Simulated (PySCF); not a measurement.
**Run report: CH₇ClGe₂O₂ (charge −1), geometry relaxation**

System: CH₇ClGe₂O₂, charge −1, multiplicity 2.
Method: PBE0-D3(BJ)/def2-SVP geometry optimisation, gas phase (PySCF 2.14.0).

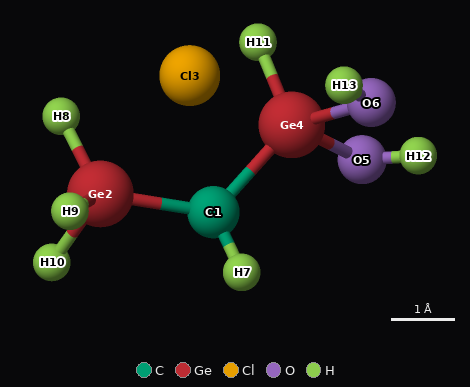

Figure 1. The structure as given in the input (ball-and-stick view, seen at a tilt; atoms are numbered from 1 in the order of the input). Sticks mark near contacts.

Results in brief

- outcome: converged
- total energy: −4805.360477 hartree
- ⟨S²⟩: 0.756
- point group: C1
- hardware: 1 CPU thread, shared host
- wall time: 7.6 min
- peak memory: 0.83 GiB

Input
```
{"job": {"xc": "PBE0", "basis": "def2-SVP", "d3": "d3bj", "grid": 2, "kind": "geom", "shake": 0.01}, "charge": -1, "multiplicity": 2}
C      0.548580    -0.005914    -0.788808
Ge     2.066972    -0.597731     0.142772
Cl     0.543539     0.794825     2.026803
Ge    -1.225197    -0.091109    -0.100343
O     -2.357645    -0.497294    -1.469912
O     -2.032358     1.430261     0.401398
H      0.694014     0.722618    -1.599599
H      1.869437    -1.676090     1.137556
H      3.065565     0.421901     0.670743
H      2.938170    -1.303671    -0.920572
H     -1.545194    -1.189709     0.919133
H     -3.027504     0.175723    -1.518680
H     -1.528168     1.798816     1.106915
```

The first line tells a small driver script what to run in PySCF; the rest is the geometry in Å.

Launched with:
```bash
OMP_NUM_THREADS=1 python <driver script> task.json out
```

The program's output
```
step   0  E = -4805.35046659  max force = 0.025315
step   1  E = -4805.35864410  max force = 0.006535
step   2  E = -4805.35373630  max force = 0.017463
step   3  E = -4805.35769289  max force = 0.007033
step   4  E = -4805.35864493  max force = 0.004002
step   5  E = -4805.35891367  max force = 0.003275
step   6  E = -4805.35933523  max force = 0.003239
step   7  E = -4805.35967488  max force = 0.002920
step   8  E = -4805.35990443  max force = 0.004141
step   9  E = -4805.36013815  max force = 0.002853
step  10  E = -4805.36025997  max force = 0.002616
step  11  E = -4805.36038884  max force = 0.001577
step  12  E = -4805.36046421  max force = 0.000560
step  13  E = -4805.36047705  max force = 0.000363
optimisation converged
```

Trajectory as extended XYZ (Å, eV, eV/Å), 14 frames, from step=0 to step=13
```
13
Properties=species:S:1:pos:R:3:forces:R:3 step=0 energy=-130760.24651
C     0.5486   -0.0059   -0.7888   -0.6934   0.5017  -0.5401
Ge    2.0670   -0.5977    0.1428    0.7923   0.1892  -0.1231
Cl    0.5435    0.7948    2.0268   -0.4127   0.3459   0.3276
Ge   -1.2252   -0.0911   -0.1003   -0.5768  -0.1231   0.3646
O    -2.3577   -0.4973   -1.4699    0.6767  -0.3862  -0.0389
O    -2.0324    1.4303    0.4014   -0.8622  -0.3843  -1.3018
H     0.6940    0.7226   -1.5996    0.0401  -0.0497  -0.0381
H     1.8694   -1.6761    1.1376   -0.2893  -0.8380   0.7407
H     3.0656    0.4219    0.6707    0.2357   0.3728   0.0512
H     2.9382   -1.3037   -0.9206    0.3522  -0.3396  -0.5954
H    -1.5452   -1.1897    0.9191    0.1469  -0.2182   0.0175
H    -3.0275    0.1757   -1.5187   -0.4019   0.5233   0.0625
H    -1.5282    1.7988    1.1069    0.9922   0.4061   1.0733
13
Properties=species:S:1:pos:R:3:forces:R:3 step=1 energy=-130760.46903
C     0.5259   -0.0127   -0.7662   -0.0284   0.1761   0.0894
Ge    2.1096   -0.6328    0.1079    0.3360  -0.1961  -0.1191
Cl    0.3526    0.8103    2.2071   -0.1500   0.0910  -0.1580
Ge   -1.2472   -0.1025   -0.0478   -0.0496   0.0331   0.2527
O    -2.3147   -0.4915   -1.4623   -0.0860  -0.0196  -0.1216
O    -2.0138    1.4752    0.3184   -0.1165   0.0744  -0.1029
H     0.6632    0.7165   -1.5773   -0.0015  -0.0369  -0.0448
H     1.8883   -1.7466    1.1442   -0.0506   0.0424   0.0293
H     3.0820    0.4511    0.6315   -0.0890  -0.0228  -0.0071
H     2.9728   -1.3438   -1.0207   -0.0657   0.0568   0.0749
H    -1.5505   -1.2273    0.9561    0.0377  -0.0247  -0.0451
H    -2.9698    0.2140   -1.5113    0.0626  -0.0018   0.0298
H    -1.4874    1.8734    1.0278    0.2010  -0.1717   0.1224
13
Properties=species:S:1:pos:R:3:forces:R:3 step=2 energy=-130760.33548
C     0.5180    0.0089   -0.6975   -0.0576  -0.1567  -0.4134
Ge    2.1169   -0.6431    0.1397    0.0174  -0.0996  -0.2952
Cl    0.4879    0.8323    1.9015   -0.3656   0.4969   0.8980
Ge   -1.2747   -0.1036   -0.0199    0.3976  -0.1627  -0.3653
O    -2.3028   -0.4777   -1.4720   -0.1121  -0.0442  -0.0193
O    -2.0693    1.4606    0.3434   -0.1338   0.0607   0.1165
H     0.6574    0.7451   -1.5022   -0.0019   0.0280  -0.0302
H     1.8844   -1.7656    1.1637    0.0126  -0.0538   0.0380
H     3.0781    0.4326    0.6863    0.0999  -0.0218  -0.0295
H     2.9677   -1.3281   -1.0032    0.0378  -0.0629  -0.0169
H    -1.5817   -1.2552    0.9500   -0.0317  -0.0058   0.0841
H    -2.9543    0.2301   -1.5212    0.0118   0.0157   0.0014
H    -1.5168    1.8468    1.0388    0.1258   0.0062   0.0318
13
Properties=species:S:1:pos:R:3:forces:R:3 step=3 energy=-130760.44315
C     0.5223   -0.0035   -0.7303   -0.0212   0.0314  -0.1572
Ge    2.1198   -0.6342    0.1238    0.0488  -0.1465  -0.1748
Cl    0.4006    0.7727    2.0454   -0.2177   0.3038   0.3616
Ge   -1.2622   -0.0968   -0.0306    0.2207  -0.1560  -0.0347
O    -2.3113   -0.4835   -1.4636   -0.0766  -0.0331  -0.0646
O    -2.0416    1.4770    0.3245   -0.1111   0.0828   0.0111
H     0.6597    0.7258   -1.5416    0.0046  -0.0010  -0.0468
H     1.8929   -1.7444    1.1624    0.0044  -0.0151   0.0200
H     3.0819    0.4519    0.6502    0.0190   0.0033  -0.0015
H     2.9739   -1.3363   -1.0081    0.0053  -0.0065   0.0051
H    -1.5658   -1.2312    0.9607   -0.0361  -0.0359  -0.0087
H    -2.9624    0.2248   -1.5127    0.0195   0.0183   0.0055
H    -1.4967    1.8608    1.0272    0.1406  -0.0455   0.0849
13
Properties=species:S:1:pos:R:3:forces:R:3 step=4 energy=-130760.46905
C     0.5244   -0.0093   -0.7483   -0.0157   0.1122  -0.0247
Ge    2.1178   -0.6317    0.1158    0.1375  -0.1755  -0.1429
Cl    0.3656    0.7706    2.1260   -0.1671   0.2058   0.0909
Ge   -1.2551   -0.0969   -0.0383    0.0975  -0.1014   0.1173
O    -2.3148   -0.4870   -1.4614   -0.0614  -0.0311  -0.0864
O    -2.0272    1.4802    0.3184   -0.1053   0.0824  -0.0485
H     0.6613    0.7184   -1.5610    0.0039  -0.0200  -0.0487
H     1.8942   -1.7408    1.1565   -0.0155   0.0141   0.0219
H     3.0835    0.4561    0.6359   -0.0296   0.0011   0.0048
H     2.9749   -1.3401   -1.0129   -0.0218   0.0235   0.0302
H    -1.5579   -1.2241    0.9621   -0.0137  -0.0394  -0.0407
H    -2.9668    0.2206   -1.5102    0.0288   0.0185   0.0134
H    -1.4891    1.8670    1.0247    0.1622  -0.0903   0.1134
13
Properties=species:S:1:pos:R:3:forces:R:3 step=5 energy=-130760.47636
C     0.5255   -0.0126   -0.7474   -0.0140   0.1282   0.0221
Ge    2.1217   -0.6366    0.1113    0.1264  -0.1627  -0.1470
Cl    0.3557    0.7977    2.1522   -0.1555   0.1487  -0.0043
Ge   -1.2551   -0.0987   -0.0383    0.0725  -0.0387   0.1343
O    -2.3127   -0.4863   -1.4642   -0.0426  -0.0382  -0.0727
O    -2.0296    1.4782    0.3183   -0.0910   0.0648  -0.0566
H     0.6619    0.7161   -1.5595    0.0032  -0.0248  -0.0446
H     1.9004   -1.7470    1.1511   -0.0244   0.0255   0.0308
H     3.0882    0.4506    0.6303   -0.0393   0.0029   0.0123
H     2.9756   -1.3432   -1.0206   -0.0293   0.0262   0.0391
H    -1.5597   -1.2274    0.9599   -0.0006  -0.0328  -0.0322
H    -2.9638    0.2220   -1.5126    0.0263   0.0239   0.0156
H    -1.4972    1.8701    1.0269    0.1684  -0.1230   0.1030
13
Properties=species:S:1:pos:R:3:forces:R:3 step=6 energy=-130760.48784
C     0.5307   -0.0089   -0.7482    0.0130   0.1227   0.0717
Ge    2.1298   -0.6488    0.1007   -0.0140  -0.1040  -0.1361
Cl    0.3325    0.8406    2.1674   -0.1383   0.0966  -0.0684
Ge   -1.2494   -0.0974   -0.0316    0.0534   0.0005   0.0488
O    -2.3026   -0.4831   -1.4657    0.0076  -0.0598  -0.0168
O    -2.0427    1.4728    0.3200   -0.0579   0.0225  -0.0543
H     0.6660    0.7189   -1.5621   -0.0010  -0.0397  -0.0229
H     1.8909   -1.7499    1.1467   -0.0147   0.0282   0.0305
H     3.0896    0.4385    0.6241   -0.0065   0.0228   0.0331
H     2.9779   -1.3569   -1.0260   -0.0060  -0.0003   0.0121
H    -1.5460   -1.2368    0.9561    0.0010  -0.0245  -0.0137
H    -2.9510    0.2276   -1.5057   -0.0030   0.0421   0.0024
H    -1.5149    1.8664    1.0316    0.1665  -0.1072   0.1136
13
Properties=species:S:1:pos:R:3:forces:R:3 step=7 energy=-130760.49708
C     0.5375    0.0044   -0.7607    0.0221   0.1104   0.1013
Ge    2.1248   -0.6589    0.0898   -0.0062  -0.0344  -0.0740
Cl    0.3240    0.8919    2.1679   -0.1294   0.0529  -0.1003
Ge   -1.2353   -0.0961   -0.0290   -0.0253   0.0460  -0.0197
O    -2.2892   -0.4832   -1.4652    0.0049  -0.0354   0.0234
O    -2.0525    1.4611    0.3307   -0.0278  -0.0048  -0.0383
H     0.6734    0.7297   -1.5763   -0.0085  -0.0441  -0.0101
H     1.8509   -1.7448    1.1435   -0.0039   0.0179   0.0182
H     3.0793    0.4253    0.6311    0.0065  -0.0011   0.0162
H     2.9768   -1.3778   -1.0218    0.0027  -0.0138  -0.0010
H    -1.5135   -1.2520    0.9459    0.0142  -0.0064   0.0021
H    -2.9387    0.2278   -1.4933    0.0004   0.0198  -0.0109
H    -1.5264    1.8556    1.0447    0.1501  -0.1070   0.0932
13
Properties=species:S:1:pos:R:3:forces:R:3 step=8 energy=-130760.50332
C     0.5486    0.0192   -0.7416    0.0674   0.0974   0.0419
Ge    2.1475   -0.6711    0.0694   -0.2129  -0.0092  -0.0285
Cl    0.2297    0.8978    2.1770   -0.0133   0.0708  -0.0453
Ge   -1.2280   -0.0778   -0.0127   -0.0204  -0.1245  -0.0208
O    -2.2656   -0.4839   -1.4611    0.0219   0.0081   0.0528
O    -2.0771    1.4665    0.3268    0.0167   0.0070  -0.0432
H     0.6799    0.7290   -1.5705    0.0035  -0.0117  -0.0341
H     1.8551   -1.7280    1.1474    0.0321   0.0075   0.0164
H     3.1118    0.4090    0.5998    0.0277   0.0160   0.0293
H     2.9705   -1.4123   -1.0411    0.0230  -0.0125  -0.0125
H    -1.4944   -1.2435    0.9544   -0.0224  -0.0163  -0.0210
H    -2.9120    0.2303   -1.4923   -0.0089   0.0000  -0.0362
H    -1.5549    1.8478    1.0518    0.0856  -0.0326   0.1011
13
Properties=species:S:1:pos:R:3:forces:R:3 step=9 energy=-130760.50968
C     0.5500    0.0355   -0.7425    0.0258   0.0489   0.0549
Ge    2.1333   -0.6790    0.0712   -0.0976   0.0507  -0.0075
Cl    0.2759    0.9887    2.1414   -0.0507   0.0041  -0.0338
Ge   -1.2246   -0.0854   -0.0143   -0.0310  -0.0020  -0.1467
O    -2.2585   -0.4852   -1.4671    0.0059   0.0081   0.0771
O    -2.0877    1.4456    0.3468   -0.0025  -0.0206  -0.0017
H     0.6842    0.7488   -1.5676   -0.0039  -0.0074  -0.0138
H     1.8223   -1.7387    1.1414    0.0155  -0.0049   0.0151
H     3.1042    0.3856    0.6257    0.0194  -0.0129   0.0025
H     2.9616   -1.4204   -1.0363    0.0090  -0.0184  -0.0044
H    -1.4783   -1.2694    0.9347    0.0118   0.0172   0.0386
H    -2.9095    0.2254   -1.4951    0.0084  -0.0125  -0.0273
H    -1.5621    1.8313    1.0691    0.0899  -0.0503   0.0472
13
Properties=species:S:1:pos:R:3:forces:R:3 step=10 energy=-130760.51300
C     0.5546    0.0618   -0.7687   -0.0019   0.0525   0.0612
Ge    2.1114   -0.6696    0.0703    0.0716   0.0163   0.0560
Cl    0.2800    0.9974    2.1493   -0.0240   0.0016  -0.0487
Ge   -1.2098   -0.0843   -0.0273   -0.1345   0.0070  -0.0868
O    -2.2571   -0.4954   -1.4652   -0.0031   0.0157   0.0511
O    -2.0802    1.4326    0.3639    0.0004   0.0168   0.0037
H     0.6909    0.7661   -1.6014   -0.0072  -0.0245   0.0137
H     1.7728   -1.7102    1.1521   -0.0008   0.0018  -0.0169
H     3.0979    0.3791    0.6311    0.0053  -0.0149  -0.0217
H     2.9437   -1.4411   -1.0152   -0.0006  -0.0077  -0.0076
H    -1.4342   -1.2722    0.9258    0.0277   0.0150   0.0046
H    -2.9130    0.2106   -1.4952    0.0144  -0.0155  -0.0164
H    -1.5460    1.8082    1.0878    0.0527  -0.0640   0.0079
13
Properties=species:S:1:pos:R:3:forces:R:3 step=11 energy=-130760.51651
C     0.5548    0.0765   -0.7557   -0.0098   0.0162   0.0282
Ge    2.1122   -0.6667    0.0722    0.0448   0.0128   0.0519
Cl    0.2777    1.0209    2.1386   -0.0022   0.0012  -0.0101
Ge   -1.2154   -0.0846   -0.0304   -0.0768  -0.0200  -0.0811
O    -2.2553   -0.5016   -1.4701    0.0036   0.0074   0.0409
O    -2.0894    1.4251    0.3723   -0.0033   0.0182   0.0101
H     0.6907    0.7741   -1.5934   -0.0001  -0.0037   0.0097
H     1.7741   -1.7011    1.1600   -0.0046  -0.0001  -0.0135
H     3.1158    0.3704    0.6244    0.0001  -0.0027  -0.0202
H     2.9291   -1.4497   -1.0168   -0.0018  -0.0040  -0.0074
H    -1.4283   -1.2749    0.9221    0.0176   0.0090   0.0064
H    -2.9098    0.2047   -1.5120    0.0061  -0.0042  -0.0105
H    -1.5453    1.7898    1.0961    0.0265  -0.0300  -0.0042
13
Properties=species:S:1:pos:R:3:forces:R:3 step=12 energy=-130760.51856
C     0.5498    0.0854   -0.7437   -0.0145  -0.0136  -0.0126
Ge    2.1107   -0.6544    0.0819    0.0288  -0.0115   0.0256
Cl    0.2948    1.0285    2.1328   -0.0061   0.0124   0.0134
Ge   -1.2277   -0.0924   -0.0422    0.0044  -0.0222  -0.0173
O    -2.2656   -0.5107   -1.4779   -0.0028  -0.0094   0.0062
O    -2.0895    1.4163    0.3810   -0.0066   0.0167   0.0133
H     0.6867    0.7789   -1.5844    0.0049   0.0157   0.0048
H     1.7819   -1.6857    1.1748   -0.0079   0.0011  -0.0058
H     3.1283    0.3784    0.6151   -0.0085   0.0092  -0.0138
H     2.9151   -1.4476   -1.0116   -0.0045   0.0025  -0.0018
H    -1.4297   -1.2792    0.9165    0.0027  -0.0046  -0.0013
H    -2.9150    0.1986   -1.5355    0.0015   0.0095   0.0003
H    -1.5287    1.7669    1.1006    0.0085  -0.0058  -0.0110
13
Properties=species:S:1:pos:R:3:forces:R:3 step=13 energy=-130760.51891
C     0.5488    0.0860   -0.7430   -0.0071  -0.0168  -0.0187
Ge    2.1110   -0.6509    0.0840    0.0079  -0.0061   0.0159
Cl    0.2966    1.0344    2.1340   -0.0035   0.0084   0.0112
Ge   -1.2295   -0.0970   -0.0459    0.0077  -0.0080   0.0011
O    -2.2692   -0.5139   -1.4797   -0.0063  -0.0087   0.0009
O    -2.0894    1.4110    0.3837   -0.0070   0.0012   0.0024
H     0.6861    0.7808   -1.5826    0.0036   0.0161   0.0065
H     1.7815   -1.6784    1.1801   -0.0024   0.0006  -0.0029
H     3.1274    0.3862    0.6098   -0.0033   0.0080  -0.0081
H     2.9133   -1.4475   -1.0085   -0.0011   0.0009  -0.0009
H    -1.4264   -1.2848    0.9129   -0.0004  -0.0043  -0.0030
H    -2.9151    0.1987   -1.5389    0.0032   0.0063   0.0003
H    -1.5241    1.7585    1.1016    0.0088   0.0023  -0.0047
```

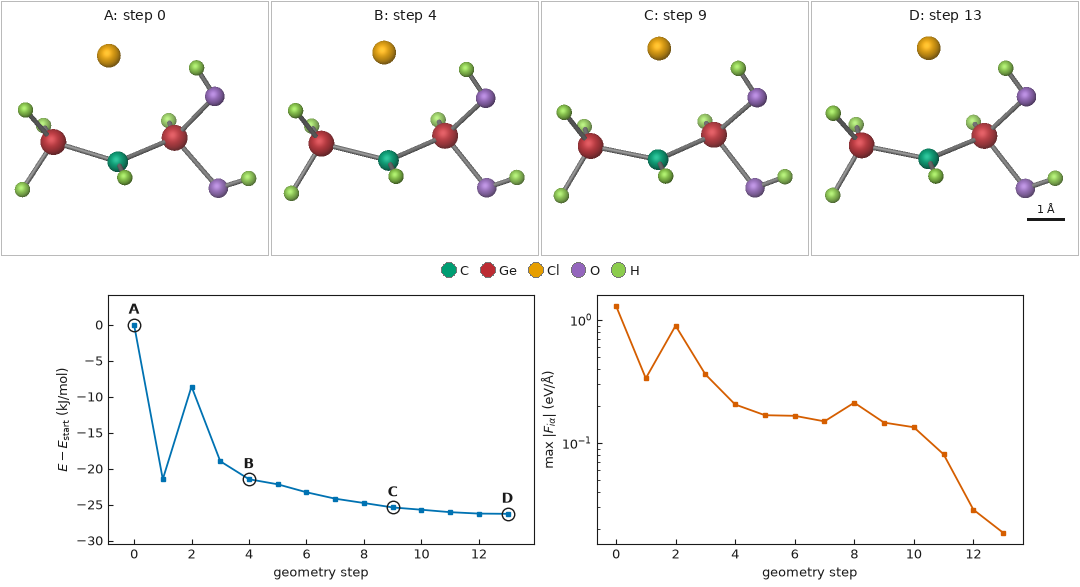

Figure 2. Frames of the relaxation (ball-and-stick view, seen at a tilt) above the curves, on which the letters mark them (steps are counted from 0).

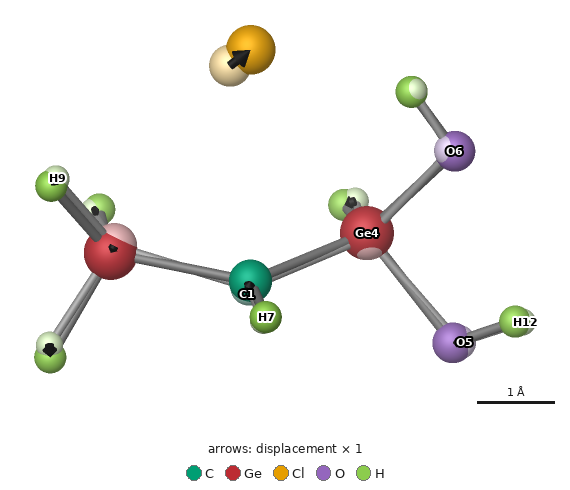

Figure 3. Start (faint) and end (solid) with the displacements as black arrows, at true length (ball-and-stick view, seen at a tilt). The two geometries are laid on each other by the best rigid fit. The largest move after the best rigid fit is that of Cl3, 0.35 Å. By element the largest moves are Cl 0.35 Å, H 0.18 Å, C 0.10 Å, Ge 0.10 Å, O 0.08 Å. Distances before and after: Ge2–H8 1.480 → 1.538 Å, C1–Ge2 1.877 → 1.915 Å, O6–H13 0.942 → 0.978 Å, Ge2–H10 1.545 → 1.572 Å. Among the angles that change: O6–Ge4–H11 109.1° → 116.1°, Ge4–O6–H13 107.5° → 101.4°, C1–Ge2–H9 119.5° → 115.2°. Over 13 geometry steps the energy falls by 26.3 kJ/mol. The largest force component goes from 1.3 to 0.019 eV/Å. (Atoms are counted from 1 in the order of the input.)

Hardware: one thread of Arm Neoverse V1. The machine was shared with other jobs.
